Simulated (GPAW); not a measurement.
## zigzag Os chain, bond 2.823 A: a ladder in all numerical settings together

Aim: see how far moments and order energies of zigzag Os chain, bond 2.823 A move with all numerical settings together, and what each rung costs.

Program: GPAW 26.7.0. Level of theory: PBE; plane waves with GPAW's PAW setups, scalar-relativistic. Results are calculated unless marked as measured.

## Step 1: Set-up

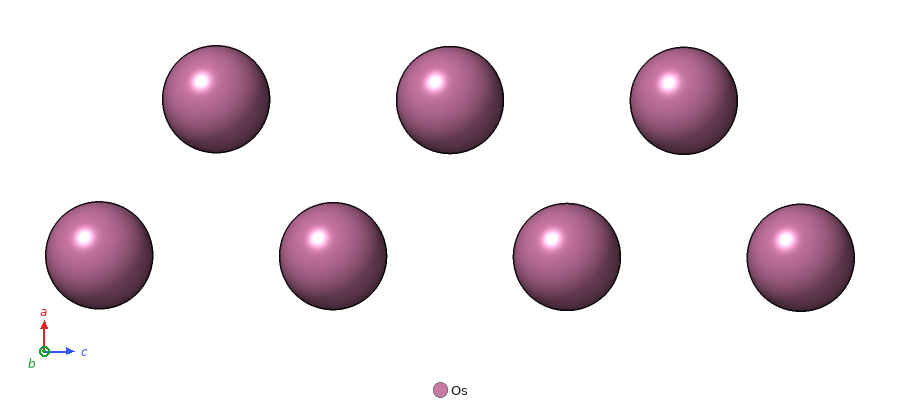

Start, viewed from the side, with the c axis across the page; osmium pink. 1×1×3 cells are drawn. Some periodic images of atoms are drawn too.

The cell holds 2 atoms: 2 Os. Its edges and angles: a = 12.000 Å, b = 12.000 Å, c = 3.388 Å, α = 90.0°, β = 90.0°, γ = 90.0°. model lattice. Vacuum lies along a and b. The structure's axis is c.

Coordinates:

```cif
data_structure
_symmetry_space_group_name_H-M 'P 1'
_symmetry_Int_Tables_number 1
_cell_length_a 12.0000
_cell_length_b 12.0000
_cell_length_c 3.3876
_cell_angle_alpha 90.000
_cell_angle_beta 90.000
_cell_angle_gamma 90.000
_cell_volume 487.81
loop_
_atom_site_label
_atom_site_type_symbol
_atom_site_fract_x
_atom_site_fract_y
_atom_site_fract_z
_atom_site_occupancy
Os1 Os 0.40590 0.50000 0.00000 1
Os2 Os 0.59410 0.50000 0.50000 1
```

## Step 2: Rung 1 (280 eV, mesh 1×1×4), start ferro ++

Several settings change at once from rung to rung, from a quick look to a careful run; the headings and inputs name them.

Input file order1.py:

```python
import json
import numpy as np
from ase import Atoms
from ase.parallel import paropen, parprint
from gpaw import GPAW

atoms = Atoms(['Os', 'Os'],
    cell=[[12.0, 0.0, 0.0],
         [0.0, 12.0, 0.0],
         [0.0, 0.0, 3.3876]],
    scaled_positions=[[0.4059, 0.5, 0.0],
         [0.5941, 0.5, 0.5]],
    pbc=True,
    magmoms=[1.0, 1.0])
atoms.calc = GPAW(mode={'name': 'pw', 'ecut': 280},
    xc='PBE',
    kpts={'size': (1, 1, 4), 'gamma': True},
    occupations={'name': 'methfessel-paxton', 'width': 0.2},
    convergence={'density': 1e-05, 'energy': 1e-05},
    maxiter=200,
    mixer={'method': 'difference', 'backend': 'pulay', 'beta': 0.1, 'nmaxold': 8, 'weight': 100},
    txt='order1.txt')
e = atoms.get_potential_energy(force_consistent=True)
res = {'free_energy': e, 'energy_sigma0': atoms.get_potential_energy(), 'fermi_energy': atoms.calc.get_fermi_level()}
res['moments'] = atoms.get_magnetic_moments().tolist()
res['total'] = atoms.get_magnetic_moment()
parprint('site moments (muB):', np.round(res['moments'], 3))
parprint(f"total moment: {res['total']:.3f} muB")
parprint(f'free energy: {e:.6f} eV')
atoms.calc.write('order1.gpw')
with paropen('results.json', 'w') as f:
    json.dump(res, f)
```

Started as:

```
$ OMP_NUM_THREADS=1 python3 order1.py > order1.log
```

Numbers of over 12 decimals in the logs are rounded to 6 here.

What it wrote:

```text
site moments (muB): [2.237 2.237]
total moment: 5.628 muB
free energy: -10.715822 eV

--- order1.txt ---
Input parameters:
  mode=PW(ecut=280),
  convergence={'density': 1e-05, 'energy': 1e-05},
  kpts=MonkhorstPack(size=(1, 1, 4), gamma=True),
  maxiter=200,
  mixer=Pulay(name='pulay', nmaxold=8, beta=0.1, weight=100, sigma=0.015, g_ss=None),
  occupations=Occupations(name='methfessel-paxton', width=0.2),
  xc=XC(name='PBE')

Diagonalizing LCAO Hamiltonian
Converting LCAO to pw mode
        .----------------------------.
       /|                            |
      / |                            |
     /  |                            |
    /   .----------------------------.
   /   /              Os            /
  /   /                            /
 *   /                            /
 |  /           Os               /
 | /                            /
 |/                            /
 *----------------------------*

Atoms  # Å, Bohr magnetons
|   | symbol |        x |        y |        z |    initial magnetic moments |
|---|--------|----------|----------|----------|-----------------------------|
| 0 |     Os | 4.870800 | 6.000000 | 0.000000 | ( 0.0000,  0.0000,  1.0000) |
| 1 |     Os | 7.129200 | 6.000000 | 1.693800 | ( 0.0000,  0.0000,  1.0000) |

Unit cell  # Å
| periodic |         x |         y |        z |   lengths |    angles |
|----------|-----------|-----------|----------|-----------|-----------|
|      yes | 12.000000 |  0.000000 | 0.000000 | 12.000000 | 90.000000 |
|      yes |  0.000000 | 12.000000 | 0.000000 | 12.000000 | 90.000000 |
|      yes |  0.000000 |  0.000000 | 3.387600 |  3.387600 | 90.000000 |

Number of symmetries: 4

BZ-sampling:
  Number of BZ points: 4
  Number of IBZ points: 3

  Monkhorst-Pack size: [1, 1, 4]
  Monkhorst-Pack shift: [0.0, 0.0, 0.125]

Plane wave coefficients: 5221
Cutoff: 280.0 eV

Spin-components: 2 (collinear spins)
Bands:           22
Projectors:      12
Spin-degeneracy: 1
Datatype:        complex128

Parallelization:
  kpt:    1
  domain: 1
  band:   1

Density:
  Valence electrons: 28.0
  Components: 2
  Grid points: [48 48 14]
  Charge: 0.0  # |e|

Potential:
  Grid points: [48 48 14]

[... setups left out ...]
Reference energy: -937847.914077  # eV

eigensolver:
  PPCG
  Converge bands: occupied
  niter=2

density mixing:
  Pulay-Mixer
  Linear mixing parameters: 0.1
  Old densities: 8
  Fourier metric: weight=100, sigma=0.015

occupation numbers:
  Methfessel-Paxton:
    width: 0.2000  # eV
    order: 0

poisson solver:
  ecut: 2240.0  # eV

xc functional:
  name: PBE with 2 nearest neighbor stencil

convergence criteria:
- Maximum integral of absolute [dens]ity change: 1e-05 electrons / valence electron
- Maximum [total energy] change in last 3 cyles: 1e-05 eV / valence electron
- Maximum integral of absolute [eigenst]ate change: 4e-08 eV^2 / valence electron
maximum number of iterations: 200

SCF iterations
|iter     |      energy | eigst |  dens |  magmom |
|---------|-------------|-------|-------|---------|
|iter:   1|       0s |  -10.508706 | -0.55 |       |  +2.0019|
|iter:   2|       1s |  -10.100979 | -1.53 | -0.89 |  +2.1138|
|iter:   3|       3s |   -9.998655 | -0.95 | -0.96 |  +2.5246|
|iter:   4|       4s |   -9.984539 | -2.18 | -1.06 |  +2.5786|
|iter:   5|       5s |  -10.113998 | -2.85 | -1.08 |  +2.9183|
|iter:   6|       6s |  -10.342813 | -2.55 | -1.11 |  +3.5822|
|iter:   7|       7s |  -10.591612 | -2.41 | -1.18 |  +4.5725|
|iter:   8|       8s |  -10.606634 | -3.32 | -1.38 |  +4.6604|
|iter:   9|      10s |  -10.688976 | -2.54 | -1.43 |  +5.4474|
|iter:  10|      11s |  -10.691151 | -3.33 | -1.98 |  +5.5657|
|iter:  11|      12s |  -10.693256 | -3.58 | -2.15 |  +5.5123|
|iter:  12|      13s |  -10.693820 | -3.89 | -2.23 |  +5.5844|
|iter:  13|      14s |  -10.693383 | -4.10 | -2.57 |  +5.6426|
|iter:  14|      16s |  -10.693516 | -5.28 | -2.80 |  +5.6292|
|iter:  15|      17s |  -10.693737 | -5.24 | -2.77 |  +5.6062|
|iter:  16|      18s |  -10.693727c| -4.96 | -2.73 |  +5.6215|
|iter:  17|      19s |  -10.693848c| -4.88 | -3.03 |  +5.6262|
|iter:  18|      20s |  -10.693780c| -6.03 | -3.50 |  +5.6265|
|iter:  19|      22s |  -10.693778c| -6.16 | -3.57 |  +5.6261|
|iter:  20|      23s |  -10.693781c| -6.77 | -3.79 |  +5.6266|
|iter:  21|      24s |  -10.693771c| -7.11 | -3.90 |  +5.6276|
|iter:  22|      25s |  -10.693777c| -7.40c| -4.10 |  +5.6275|
|iter:  23|      26s |  -10.693773c| -7.63c| -4.32 |  +5.6280|
|iter:  24|      27s |  -10.693773c| -7.94c| -4.38 |  +5.6280|
|iter:  25|      28s |  -10.693772c| -7.62c| -4.42 |  +5.6281|
|iter:  26|      28s |  -10.693772c| -7.59c| -4.50 |  +5.6281|
|iter:  27|      29s |  -10.693772c| -7.81c| -4.64 |  +5.6281|
|iter:  28|      30s |  -10.693775c| -7.73c| -4.68 |  +5.6280|
|iter:  29|      30s |  -10.693776c| -7.92c| -4.91 |  +5.6280|
|iter:  30|      31s |  -10.693777c| -8.02c| -5.02c|  +5.6279|

Converged in 30 steps
Energy contributions relative to reference atoms: (reference = -937847.914077)

Energy contributions:
  Kinetic:         -24.469740
  Coulomb:          21.934988
  Zero:              0.467731
  External:          0.000000
  Xc:               -8.604712
  Entropy:          -0.044089
  Spinorbit:         0.000000
  ----------------------------
  Free energy:     -10.715822
  Extrapolated:    -10.693777

dipole moment: (-0.000007, -0.000007, -11.910619)  # |e|*Ang

Total magnetic moment: (0.000000, 0.000000, 5.627930)

Local magnetic moments
|        x |        y |        z |
|----------|----------|----------|
| 0.000000 | 0.000000 | 2.236509 |  # Os   0
| 0.000000 | 0.000000 | 2.236509 |  # Os   1

Fermi level: -3.329
Eigenvalues  # (at kpt = [0.000, 0.000, 0.000])
| band index |      eig [eV] | occ [0-1] |      eig [eV] | occ [0-1] |
|------------|---------------|-----------|---------------|-----------|
|          0 |       -49.291 |     1.000 |       -47.909 |     1.000 |
|        ... |               |           |               |           |
|          6 |        -8.069 |     1.000 |        -7.432 |     1.000 |
|          7 |        -6.986 |     1.000 |        -5.837 |     1.000 |
|          8 |        -5.778 |     1.000 |        -4.547 |     1.000 |
|          9 |        -5.640 |     1.000 |        -4.235 |     1.000 |
|         10 |        -5.501 |     1.000 |        -3.645 |     0.987 |
|         11 |        -4.799 |     1.000 |        -3.012 |     0.013 |
|         12 |        -4.685 |     1.000 |        -2.931 |     0.002 |
|         13 |        -4.671 |     1.000 |        -2.885 |     0.001 |
|         14 |        -4.538 |     1.000 |        -2.611 |     0.000 |
|         15 |        -4.254 |     1.000 |        -2.556 |     0.000 |
|         16 |        -4.054 |     1.000 |        -2.274 |     0.000 |
|         17 |        -3.056 |     0.027 |        -1.612 |     0.000 |
|         18 |        -1.679 |     0.000 |        -0.967 |     0.000 |
|         19 |        -1.029 |     0.000 |        -0.339 |     0.000 |
|         20 |         0.754 |     0.000 |         1.134 |     0.000 |
|         21 |         0.974 |     0.000 |         1.460 |     0.000 |

No gap
No difference between direct/indirect transitions
```

It took 34 s on 1 MPI rank of Arm Neoverse V1, shared host; peak memory 0.2 GiB.

Spin moment in the augmentation sphere by atom:

| atom | spin moment in the augmentation sphere (μB) |
| --- | --- |
| Os1 | 2.24 |
| Os2 | 2.24 |

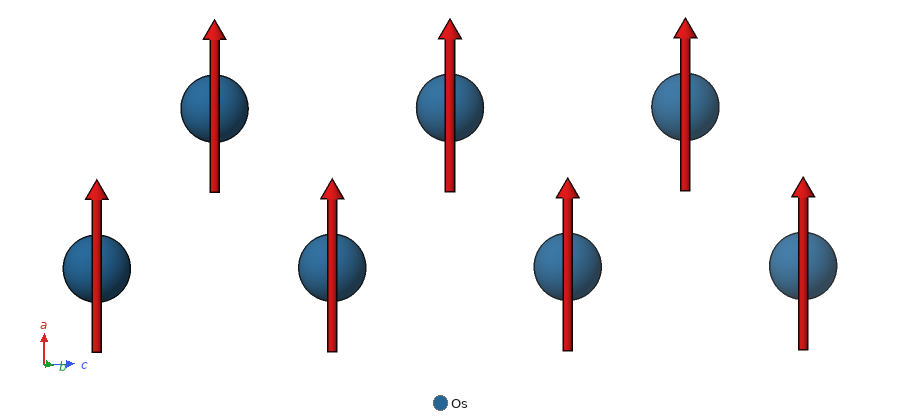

Spin moment in the augmentation sphere as arrows, the longest 2.24 μB. Up and down stand for the sign. Arrows give size and sign along the axis of quantisation, drawn up and down the page. 1×1×3 cells are drawn. Some periodic images of atoms are drawn too.

Read from the output:

- magnetization: 5.628 μB
- final state: ferromagnetic

After 30 cycles the largest moment stands at 2.24 μB.

## Step 3: Rung 1 (280 eV, mesh 1×1×4), start antiferro +-

The second start gives the energy difference between the two end states, the quantity that is followed up the ladder.

order2.py is the script of step 2 with these lines changed:

```diff
@@ -13,3 +13,3 @@
     pbc=True,
-    magmoms=[1.0, 1.0])
+    magmoms=[1.0, -1.0])
 atoms.calc = GPAW(mode={'name': 'pw', 'ecut': 280},
@@ -21,3 +21,3 @@
     mixer={'method': 'difference', 'backend': 'pulay', 'beta': 0.1, 'nmaxold': 8, 'weight': 100},
-    txt='order1.txt')
+    txt='order2.txt')
 e = atoms.get_potential_energy(force_consistent=True)
@@ -29,3 +29,3 @@
 parprint(f'free energy: {e:.6f} eV')
-atoms.calc.write('order1.gpw')
+atoms.calc.write('order2.gpw')
 with paropen('results.json', 'w') as f:
```

Started as:

```
$ OMP_NUM_THREADS=1 python3 order2.py > order2.log
```

What it wrote:

```text
site moments (muB): [ 1.78 -1.78]
total moment: -0.000 muB
free energy: -10.036061 eV

--- order2.txt ---
Input parameters:
  mode=PW(ecut=280),
  convergence={'density': 1e-05, 'energy': 1e-05},
  kpts=MonkhorstPack(size=(1, 1, 4), gamma=True),
  maxiter=200,
  mixer=Pulay(name='pulay', nmaxold=8, beta=0.1, weight=100, sigma=0.015, g_ss=None),
  occupations=Occupations(name='methfessel-paxton', width=0.2),
  xc=XC(name='PBE')

Diagonalizing LCAO Hamiltonian
Converting LCAO to pw mode
        .----------------------------.
       /|                            |
      / |                            |
     /  |                            |
    /   .----------------------------.
   /   /              Os            /
  /   /                            /
 *   /                            /
 |  /           Os               /
 | /                            /
 |/                            /
 *----------------------------*

Atoms  # Å, Bohr magnetons
|   | symbol |        x |        y |        z |    initial magnetic moments |
|---|--------|----------|----------|----------|-----------------------------|
| 0 |     Os | 4.870800 | 6.000000 | 0.000000 | ( 0.0000,  0.0000,  1.0000) |
| 1 |     Os | 7.129200 | 6.000000 | 1.693800 | ( 0.0000,  0.0000, -1.0000) |

Number of symmetries: 4

BZ-sampling:
  Number of BZ points: 4
  Number of IBZ points: 3

  Monkhorst-Pack size: [1, 1, 4]
  Monkhorst-Pack shift: [0.0, 0.0, 0.125]

Plane wave coefficients: 5221
Cutoff: 280.0 eV

Spin-components: 2 (collinear spins)
Bands:           21
Projectors:      12
Spin-degeneracy: 1
Datatype:        complex128

Parallelization:
[...]
|iter:  35|      38s |   -9.968428c| -7.76c| -4.89 |  -0.0001|
|iter:  36|      39s |   -9.968428c| -8.07c| -4.96 |  -0.0001|
|iter:  37|      39s |   -9.968427c| -8.22c| -4.99 |  -0.0001|
|iter:  38|      40s |   -9.968426c| -8.00c| -5.11c|  -0.0001|

Converged in 38 steps
Energy contributions relative to reference atoms: (reference = -937847.914077)

Energy contributions:
  Kinetic:         -26.278182
  Coulomb:          23.487118
  Zero:              0.483692
  External:          0.000000
  Xc:               -7.593420
  Entropy:          -0.135270
  Spinorbit:         0.000000
  ----------------------------
  Free energy:     -10.036061
  Extrapolated:     -9.968426

dipole moment: (-0.000001, -0.000007, -11.926234)  # |e|*Ang

Total magnetic moment: (0.000000, 0.000000, -0.000090)

Local magnetic moments
|        x |        y |         z |
|----------|----------|-----------|
| 0.000000 | 0.000000 |  1.779714 |  # Os   0
| 0.000000 | 0.000000 | -1.779781 |  # Os   1

Fermi level: -3.277
Eigenvalues  # (at kpt = [0.000, 0.000, 0.000])
| band index |      eig [eV] | occ [0-1] |      eig [eV] | occ [0-1] |
|------------|---------------|-----------|---------------|-----------|
|          0 |       -49.310 |     1.000 |       -49.310 |     1.000 |
|        ... |               |           |               |           |
|          6 |        -7.714 |     1.000 |        -7.714 |     1.000 |
|          7 |        -6.335 |     1.000 |        -6.335 |     1.000 |
|          8 |        -5.468 |     1.000 |        -5.468 |     1.000 |
|          9 |        -5.411 |     1.000 |        -5.411 |     1.000 |
[...]
|         17 |        -2.208 |     0.000 |        -2.208 |     0.000 |
|         18 |        -1.388 |     0.000 |        -1.388 |     0.000 |
|         19 |        -0.699 |     0.000 |        -0.699 |     0.000 |
|         20 |         1.071 |     0.000 |         1.071 |     0.000 |

No gap
No difference between direct/indirect transitions
```

It took 43 s on 1 MPI rank; peak memory 0.21 GiB.

Spin moment in the augmentation sphere by atom:

| atom | spin moment in the augmentation sphere (μB) |
| --- | --- |
| Os1 | 1.78 |
| Os2 | -1.78 |

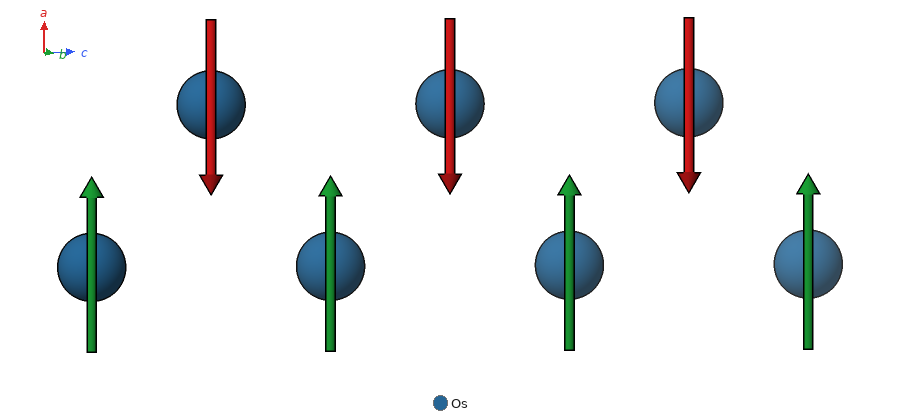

Spin moment in the augmentation sphere as arrows, the longest 1.78 μB. Up and down stand for the sign. Arrows give size and sign along the axis of quantisation, drawn up and down the page. The two directions have two colours. 1×1×3 cells are drawn. Some periodic images of atoms are drawn too.

Read from the output:

* magnetization: 0 μB
* final state: antiferromagnetic

This start lies +339.9 meV a seeded atom from the first; its largest moment is 1.78 μB.

## Step 4: Rung 2 (380 eV, mesh 1×1×6), start ferro ++

order1.py is the script of step 2 with these lines changed:

```diff
@@ -14,6 +14,6 @@
     magmoms=[1.0, 1.0])
-atoms.calc = GPAW(mode={'name': 'pw', 'ecut': 280},
+atoms.calc = GPAW(mode={'name': 'pw', 'ecut': 380},
     xc='PBE',
-    kpts={'size': (1, 1, 4), 'gamma': True},
-    occupations={'name': 'methfessel-paxton', 'width': 0.2},
+    kpts={'size': (1, 1, 6), 'gamma': True},
+    occupations={'name': 'methfessel-paxton', 'width': 0.15},
     convergence={'density': 1e-05, 'energy': 1e-05},
```

Started as:

```
$ OMP_NUM_THREADS=1 python3 order1.py > order1.log
```

What it wrote:

```text
site moments (muB): [2.452 2.452]
total moment: 6.251 muB
free energy: -11.205081 eV

--- order1.txt ---
Input parameters:
  mode=PW(ecut=380),
  convergence={'density': 1e-05, 'energy': 1e-05},
  kpts=MonkhorstPack(size=(1, 1, 6), gamma=True),
  maxiter=200,
  mixer=Pulay(name='pulay', nmaxold=8, beta=0.1, weight=100, sigma=0.015, g_ss=None),
  occupations=Occupations(name='methfessel-paxton', width=0.15),
[...]
|          8 |        -5.892 |     1.000 |        -4.406 |     1.000 |
|          9 |        -5.747 |     1.000 |        -4.277 |     1.000 |
[...]
|         18 |        -1.791 |     0.000 |        -0.941 |     0.000 |
|         19 |        -1.000 |     0.000 |        -0.195 |     0.000 |
|         20 |         0.672 |     0.000 |         1.144 |     0.000 |
|         21 |         0.934 |     0.000 |         1.515 |     0.000 |

No gap
No difference between direct/indirect transitions


[key lines of the parts left out:]
Free energy:     -11.205081
Converged in 29 steps
dipole moment: (-0.000006, -0.000007, -11.902510)  # |e|*Ang
Fermi level: -3.477
```

Wall time 71 s (1 MPI rank); peak memory 0.26 GiB.

This step gave:

```
magnetization  : 6.251 μB
final state    : ferromagnetic
largest moment : 2.452 μB
```

The largest moment moves by +0.22 μB from rung 1, at 2.1 times its CPU time.

## Step 5: Rung 2 (380 eV, mesh 1×1×6), start antiferro +-

order2.py is the script of step 3 with these lines changed:

```diff
@@ -14,6 +14,6 @@
     magmoms=[1.0, -1.0])
-atoms.calc = GPAW(mode={'name': 'pw', 'ecut': 280},
+atoms.calc = GPAW(mode={'name': 'pw', 'ecut': 380},
     xc='PBE',
-    kpts={'size': (1, 1, 4), 'gamma': True},
-    occupations={'name': 'methfessel-paxton', 'width': 0.2},
+    kpts={'size': (1, 1, 6), 'gamma': True},
+    occupations={'name': 'methfessel-paxton', 'width': 0.15},
     convergence={'density': 1e-05, 'energy': 1e-05},
```

Started as:

```
$ OMP_NUM_THREADS=1 python3 order2.py > order2.log
```

What it wrote:

```text
gpaw.KohnShamConvergenceError

--- order2.txt ---
Input parameters:
  mode=PW(ecut=380),
  convergence={'density': 1e-05, 'energy': 1e-05},
  kpts=MonkhorstPack(size=(1, 1, 6), gamma=True),
  maxiter=200,
  mixer=Pulay(name='pulay', nmaxold=8, beta=0.1, weight=100, sigma=0.015, g_ss=None),
  occupations=Occupations(name='methfessel-paxton', width=0.15),
  xc=XC(name='PBE')

Diagonalizing LCAO Hamiltonian
Converting LCAO to pw mode
        .----------------------------.
       /|                            |
      / |                            |
[...]
[... 180 iterations left out ...]
|iter: 191|     371s |  -10.488308c| -7.65c| -4.75 |  -0.0101|
|iter: 192|     373s |  -10.488308c| -8.09c| -4.73 |  -0.0091|
|iter: 193|     375s |  -10.488308c| -7.63c| -4.76 |  -0.0098|
|iter: 194|     376s |  -10.488307c| -8.23c| -4.75 |  -0.0099|
|iter: 195|     377s |  -10.488307c| -8.49c| -4.74 |  -0.0098|
|iter: 196|     378s |  -10.488307c| -8.94c| -4.77 |  -0.0098|
|iter: 197|     380s |  -10.488306c| -8.43c| -4.76 |  -0.0095|
|iter: 198|     381s |  -10.488307c| -8.92c| -4.77 |  -0.0094|
|iter: 199|     382s |  -10.488306c| -8.77c| -4.77 |  -0.0096|
|iter: 200|     383s |  -10.488309c| -8.09c| -4.76 |  -0.0093|
```

It took 6.5 min on 1 MPI rank; peak memory 0.26 GiB.

The run stopped without converging, so none of its numbers is a property of the system.

A smaller mixing step or another start is the usual next try.

## Step 6: Rung 3 (500 eV, mesh 1×1×8), start ferro ++

order1.py is the script of step 4 with these lines changed:

```diff
@@ -14,6 +14,6 @@
     magmoms=[1.0, 1.0])
-atoms.calc = GPAW(mode={'name': 'pw', 'ecut': 380},
+atoms.calc = GPAW(mode={'name': 'pw', 'ecut': 500},
     xc='PBE',
-    kpts={'size': (1, 1, 6), 'gamma': True},
-    occupations={'name': 'methfessel-paxton', 'width': 0.15},
+    kpts={'size': (1, 1, 8), 'gamma': True},
+    occupations={'name': 'methfessel-paxton', 'width': 0.1},
     convergence={'density': 1e-05, 'energy': 1e-05},
```

Started as:

```
$ OMP_NUM_THREADS=1 python3 order1.py > order1.log
```

What it wrote:

```text
site moments (muB): [2.452 2.452]
total moment: 6.202 muB
free energy: -11.267303 eV

--- order1.txt ---
Input parameters:
  mode=PW(ecut=500),
  convergence={'density': 1e-05, 'energy': 1e-05},
  kpts=MonkhorstPack(size=(1, 1, 8), gamma=True),
  maxiter=200,
  mixer=Pulay(name='pulay', nmaxold=8, beta=0.1, weight=100, sigma=0.015, g_ss=None),
  occupations=Occupations(name='methfessel-paxton', width=0.1),
[...]
|          8 |        -5.833 |     1.000 |        -4.403 |     1.000 |
|          9 |        -5.690 |     1.000 |        -4.228 |     1.000 |
[...]
|         18 |        -1.735 |     0.000 |        -0.938 |     0.000 |
|         19 |        -1.024 |     0.000 |        -0.253 |     0.000 |
|         20 |         0.710 |     0.000 |         1.137 |     0.000 |
|         21 |         0.959 |     0.000 |         1.496 |     0.000 |

No gap
No difference between direct/indirect transitions


[key lines of the parts left out:]
Free energy:     -11.267303
Converged in 33 steps
dipole moment: (-0.000007, -0.000007, -11.893512)  # |e|*Ang
Fermi level: -3.387
```

It took 2.5 min on 1 MPI rank; peak memory 0.35 GiB.

Read from the output:

- magnetization: 6.202 μB
- final state: ferromagnetic
- largest moment: 2.452 μB

The largest moment is that of rung 2, at 2.1 times its CPU time.

(Continued in part 2 of 2.)

[Logs and program files are shortened in this print: banners, set-up blocks, solver, clock and traceback lines can be left out without a mark of their own.]

[Logs are printed without paths, hosts, clocks, repeated set-up lines and the standing remarks that a program may print on its own settings, such as how far it seeks lower states.]

[Hosts, paths, dates, database ids (printed as entryN), source tags and the programs' standing remarks are cut or masked in the printed files.]

[Where a cell is said to come from a database of computed structures, the database is the Materials Project.]
